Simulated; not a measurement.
# Which axis? Three views of Al₅Ga₃As₈

Al₅Ga₃As₈ in the tetragonal space group I4̄m2; a = 8.025 Å and c = 11.342 Å. Cell and atoms were relaxed with r²SCAN.

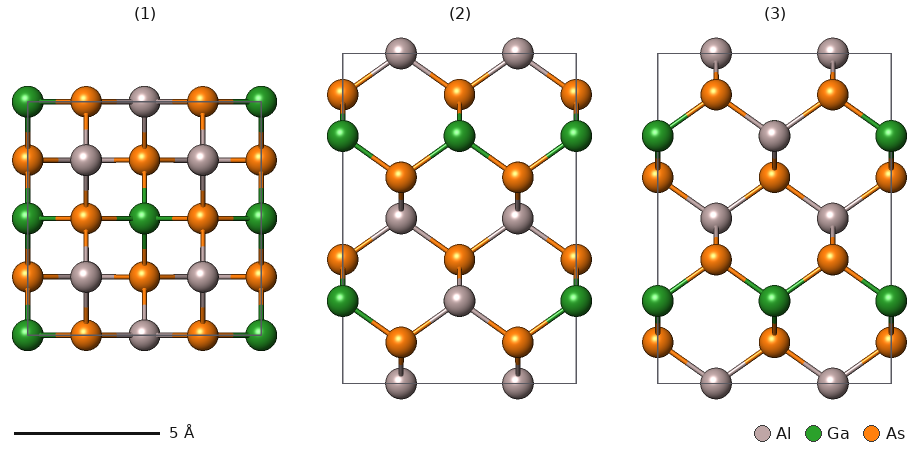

**Which panel looks down c?** Panel (1). Down c the outline of a tetragonal cell is a square, 8.02 Å on a side. The other two show rectangles of 8.02 by 11.34 Å.

Atoms that lie behind one another merge in such a view: the 54 balls drawn show at 22 places down a, 22 places down b and 25 places down c.

The structure was constructed for the calculation and doesn't come from an experiment.

The run (cell relaxation, r2SCAN, Al5Ga3As8, 16 atoms, k-mesh 4×4×4, cutoff 500 eV) took 2.9 min on 4 threads of Intel Xeon at 2.50GHz (Skylake/Cascade Lake), shared host.
